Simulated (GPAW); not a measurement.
# Si chain with a Sn atom on top of one atom: one junction, four ways to compute it

The conductance of a Si chain with a Sn atom on top of one atom at zero bias, for electrons of each energy, on one geometry (GPAW), by PBE and DZP basis; PBE and SZP basis; PBE and SZ basis; LDA and DZP basis. SZ, SZP and DZP are atomic-orbital bases of growing size. The atoms stand where they were built, without relaxation. Spin–orbit coupling is left out. Both spins are treated alike.

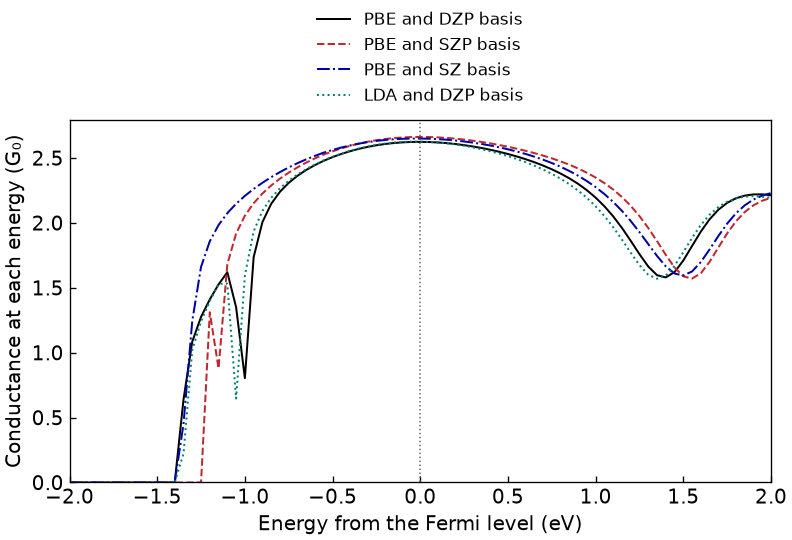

| run | conductance at the Fermi level (G₀ = 2e²/h) |
| --- | --- |
| PBE and DZP basis | 2.62 |
| PBE and SZP basis | 2.66 |
| PBE and SZ basis | 2.65 |
| LDA and DZP basis | 2.63 |

At the Fermi level the conductances lie within 2 % of each other. The largest difference from the first one anywhere in the window is 1.4 G₀. Peaks and dips narrower than the step between energies can be missed or misdrawn.

Measured cost of this study's runs, whether or not they are used above (GPAW, transmission, Si11Sn, 12 atoms, k-mesh 1×1×3, transverse mesh 1×1), all on 1 thread of Arm Neoverse N1, shared host:

| level | basis | wall time |
| --- | --- | --- |
| PBE, LCAO | dzp | 56 s |
| PBE, LCAO | szp(dzp) | 47 s |
| PBE, LCAO | sz(dzp) | 30 s |
| LDA, LCAO | dzp | 46 s |
